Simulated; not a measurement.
**C₃H₁₀N₂Si: density, localisation and related maps**

The calculation's input:

```
crystal:
  periodic: [false, false, false]
  atoms:
    - { symbol: "N", position_ang: [-1.1543, -1.7357, -0.041] }
    - { symbol: C, position_ang: [-0.1207, -0.8365, -0.4761] }
    - { symbol: C, position_ang: [1.0992, -1.1975, 0.3408] }
    - { symbol: C, position_ang: [1.3625, 0.3335, 0.5054] }
    - { symbol: "N", position_ang: [-0.1613, 0.4419, 0.2095] }
    - { symbol: Si, position_ang: [-0.884, 1.891, -0.3629] }
    - { symbol: H, position_ang: [-1.3195, -1.6389, 0.9591] }
    - { symbol: H, position_ang: [-2.0558, -1.3876, -0.4588] }
    - { symbol: H, position_ang: [0.0612, -0.775, -1.5151] }
    - { symbol: H, position_ang: [1.9382, -1.705, -0.162] }
    - { symbol: H, position_ang: [0.9503, -1.7142, 1.3292] }
    - { symbol: H, position_ang: [1.9699, 0.7794, -0.2265] }
    - { symbol: H, position_ang: [1.5518, 0.6856, 1.4871] }
    - { symbol: H, position_ang: [-0.7053, 2.967, 0.6497] }
    - { symbol: H, position_ang: [-0.2327, 2.2142, -1.6405] }
    - { symbol: H, position_ang: [-2.3227, 1.655, -0.5536] }
basis:
  gaussian: { orbitals: "6-31G" }
hamiltonian:
  xc: b3lyp
  dispersion: d4
relax:
  f_tol: 0.02
  max_steps: 50
output:
  orbitals: {}
```

Run with:

```sh
dft run input.yaml --threads 1 --pin off --max-ram 2048MiB --backend cpu --events-out ev --progress --plain --runs-dir out
```

The fields are those of the run's last geometry, not of the input's.

These are results of RKS B3LYP-D4/6-31G, not measurements.

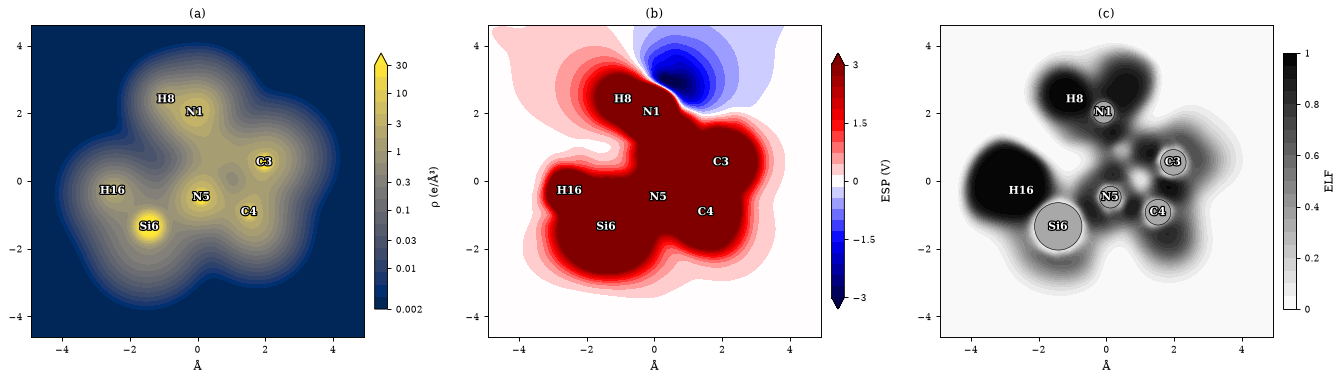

Figure 1. (a) electron density; (b) electrostatic potential; (c) ELF on the plane of atoms N5, Si6 and H16. Grey discs cover the atomic cores in the ELF map.

What does the map show?

Atoms in the plane: N, C, Si and H.
C–C (1.56 Å): ρ at the midpoint is about 1.5 e/Å³; the ELF peaks at about 0.95 between the atoms; a covalent bond.
Si–N (1.77 Å): the density is about 0.86 e/Å³ at the midpoint; the ELF peaks at about 0.90 between the atoms (a polar covalent bond).
N–H (1.01 Å): ρ is about 2.7 e/Å³ halfway; the ELF climbs to about 1 towards the hydrogen, as it does in any bond to H: an ordinary covalent bond to hydrogen.
C–N (1.48 Å): ρ at the midpoint is about 1.7 e/Å³; the ELF peaks at about 0.90 between the atoms: localised, covalent bonding.
Si–H (1.50 Å): ρ is about 0.66 e/Å³ halfway; the ELF climbs to about 1 towards the hydrogen.
The ELF also peaks beside N1, away from the bonds: lone-pair regions.
In this plane, outside the dense part of the molecule, the potential is most negative (−3.0 V) near N1.

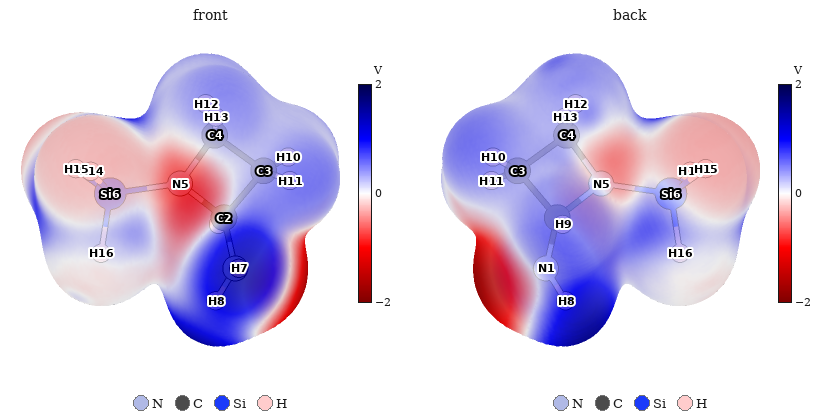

Figure 2. The electrostatic potential painted on the density surface at 0.002 e/bohr³, seen from the front and from behind; the colour scale runs from red (negative) to blue (positive).

Which sites attract a positive test charge, and which a negative one?

A positive charge is drawn to the negative regions and a negative charge to the positive ones. The most negative region (about −1.7 V) lies over N1, the most positive (about +1.6 V) over H8. N1 is a likely acceptor of a hydrogen bond.

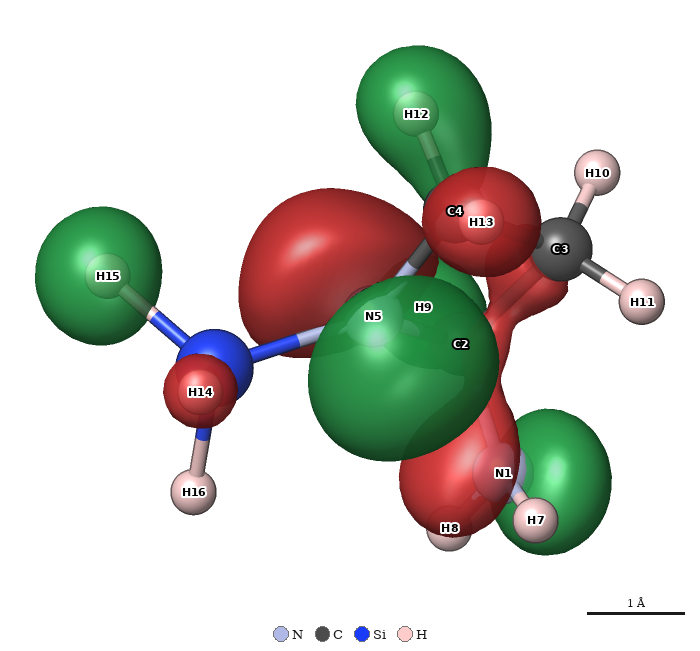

Figure 3. The HOMO at ±0.1 Å⁻³ᐟ² (green and red are the two phases), seen at a tilt.

Where does this orbital lie, and at what energy?

Its weight (Hirshfeld) is mainly on N5 (about 50 %), N1 (about 10 %) and C4 (about 5 %). Its energy is −5.55 eV.

The B3LYP-D4/6-31G relaxation behind this (16 atoms in its input) took 69 s of wall time on one thread of Arm Neoverse V2, with a peak memory of 0.2 GiB. The host was shared, so the time is rough. The program was a development build.
